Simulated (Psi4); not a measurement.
**UB3LYP/cc-pCVQZ (density fitting, sweep point 7) run of PH2 (SMILES [PH2])**

Aim: the vertical ionisation energy of PH2 at UB3LYP/cc-pCVQZ (density fitting, sweep point 7), from 2 runs. 

The results are computed with Psi4 1.11.

**1. The structure to begin with**

PH2: 3 atoms, total charge 0, spin state doublet. SMILES: `[PH2]`. The shape is that of a GFN2-xTB optimisation.

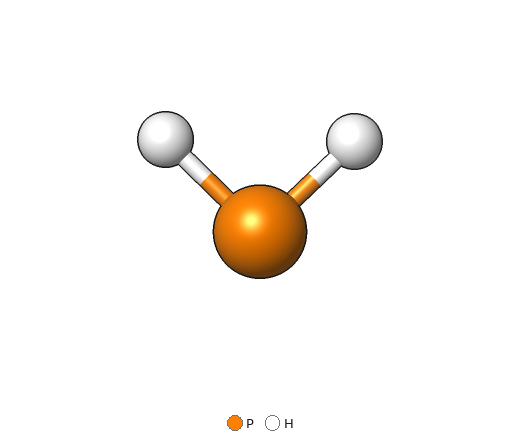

Viewed from a chosen angle; phosphorus orange, hydrogen white.

**2. A single-point energy at UB3LYP/cc-pCVQZ (density fitting, sweep point 7)**

Input file job.in:

```
memory 1.6 GB

molecule system {
  0 2
  P      0.514470    -0.302750     0.252680
  H      0.111510     1.027360     0.172420
  H     -0.625980    -0.724620    -0.425100
  symmetry c1
}

set {
  reference            uks
  puream               true
  scf_type             df
  dft_radial_points    99
  dft_spherical_points 590
  maxiter              150
}

energy_value = energy("b3lyp/cc-pCVQZ")
```

Run with:

```console
$ psi4 job.in job.out -n 1
```

job.out:

```text
[...]
  Running in c1 symmetry.
[...]
  Nuclear repulsion =   11.669271134122123
[...]
  Multiplicity = 2
[...]
  Nalpha       = 9
  Nbeta        = 8
[...]
    Number of basis functions: 169
[...]
   @DF-UKS iter   1:  -342.50356899302585   -2.75824e-01   2.47724e-03 DIIS/ADIIS
[...]
   @DF-UKS iter   7:  -342.54939227821535   -6.42125e-08   2.31264e-07 DIIS
[...]
   @S^2 Observed:                7.551421292E-01
[...]
    Orbital Energies [Eh]
    ---------------------
    Alpha Occupied:
       1A    -77.063876     2A     -6.557811     3A     -4.724342
       4A     -4.717030     5A     -4.714134     6A     -0.644491
       7A     -0.395437     8A     -0.315079     9A     -0.252302
    Alpha Virtual:
      10A      0.016610    11A      0.024016    12A      0.124660
      13A      0.130337    14A      0.165345    15A      0.170613
      16A      0.183801    17A      0.184432    18A      0.189870
      19A      0.254491    20A      0.302392    21A      0.411083
      22A      0.460080    23A      0.603031    24A      0.637327
      25A      0.646017    26A      0.660525    27A      0.693969
[...]
  @DF-UKS Final Energy:  -342.54939227821535
   => Energetics <=
    Nuclear Repulsion Energy =             11.6692711341221234
    One-Electron Energy =                -496.2427948157474589
    Two-Electron Energy =                 161.3403826877802487
    DFT Exchange-Correlation Energy =     -19.3162512843703134
    Empirical Dispersion Energy =           0.0000000000000000
    VV10 Nonlocal Energy =                  0.0000000000000000
    Total Energy =                       -342.5493922782153504
[...]
 Multipole Moments:
 ------------------------------------------------------------------------------------
     Multipole            Electronic (a.u.)      Nuclear  (a.u.)        Total (a.u.)
 ------------------------------------------------------------------------------------
 L = 1.  Multiply by 2.5417464519 to convert [e a0] to [Debye]
 Dipole X            :          1.3586662           -1.5599025           -0.2012363
 Dipole Y            :         -0.7217105            0.8286003            0.1068898
 Dipole Z            :         -0.0000000            0.0000000           -0.0000000
 Magnitude           :                                                    0.2278628
[...]
```

Run time: 18 s. Hardware: 1 thread of Intel Xeon Platinum 8259CL at 2.50GHz (Skylake/Cascade Lake), shared host; peak memory 0.99 GiB.

**3. The singlet cation**

Input file calc.dat:

```
memory 1600 mb

molecule system {
  1 1
  P      0.514470    -0.302750     0.252680
  H      0.111510     1.027360     0.172420
  H     -0.625980    -0.724620    -0.425100
  symmetry c1
}

set {
  basis cc-pCVQZ
  puream true
  scf_type df
  dft_radial_points 99
  dft_spherical_points 590
}

e_tot, wfn = energy('b3lyp', return_wfn=True)
print_variables()
```

Run with:

```console
$ psi4 calc.dat calc.out -n 1
```

calc.out:

```text
[...]
  Running in c1 symmetry.
[...]
  Nuclear repulsion =   11.669271134122123
[...]
  Multiplicity = 1
[...]
  Nalpha       = 8
  Nbeta        = 8
[...]
    Number of basis functions: 169
[...]
   @DF-RKS iter   1:  -342.17458049090794    5.31646e-02   1.77095e-03 DIIS/ADIIS
[...]
   @DF-RKS iter   5:  -342.18468283996651   -6.84128e-07   7.71041e-07 DIIS
[...]
    Orbital Energies [Eh]
    ---------------------
    Doubly Occupied:
       1A    -77.446254     2A     -6.933103     3A     -5.102266
       4A     -5.089584     5A     -5.086552     6A     -0.954623
       7A     -0.697905     8A     -0.617997
[...]
  @DF-RKS Final Energy:  -342.18468283996651
   => Energetics <=
    Nuclear Repulsion Energy =             11.6692711341221234
    One-Electron Energy =                -490.2621852897516419
    Two-Electron Energy =                 155.4885395296528827
    DFT Exchange-Correlation Energy =     -19.0803082139899161
    Empirical Dispersion Energy =           0.0000000000000000
    VV10 Nonlocal Energy =                  0.0000000000000000
    Total Energy =                       -342.1846828399665128
[...]
 Multipole Moments:
 ------------------------------------------------------------------------------------
     Multipole            Electronic (a.u.)      Nuclear  (a.u.)        Total (a.u.)
 ------------------------------------------------------------------------------------
 L = 1.  Multiply by 2.5417464519 to convert [e a0] to [Debye]
 Dipole X            :          1.1902079           -1.5599025           -0.3696946
 Dipole Y            :         -0.6322245            0.8286003            0.1963758
 Dipole Z            :         -0.0000000            0.0000000           -0.0000000
 Magnitude           :                                                    0.4186138
[...]
```

Wall time 9.6 s (1 thread of Intel Xeon Platinum 8259CL at 2.50GHz (Skylake/Cascade Lake), shared host); peak memory 0.98 GiB.

**4. What came out**

Level: UB3LYP/cc-pCVQZ (density fitting, sweep point 7).

| quantity | value |
| --- | --- |
| doublet PH2: total energy | -342.54939 Eh |
| doublet PH2: dipole moment | 0.58 D |
| doublet PH2: HOMO energy (highest over α and β) | -6.87 eV |
| doublet PH2: LUMO energy (lowest over α and β) | -3.50 eV |
| doublet PH2: ⟨S²⟩ | 0.755 |
| singlet cation: total energy | -342.18468 Eh |
| singlet cation: HOMO energy | -16.82 eV |
| singlet cation: LUMO energy | -12.95 eV |
| singlet cation: HOMO–LUMO gap | 3.87 eV |
| vertical ionisation energy (to the singlet cation) | 9.924 eV |

**Reading.** Removing an electron at fixed nuclei costs 9.92 eV (958 kJ/mol). Only the singlet of the ionised species was computed; a triplet could lie lower.
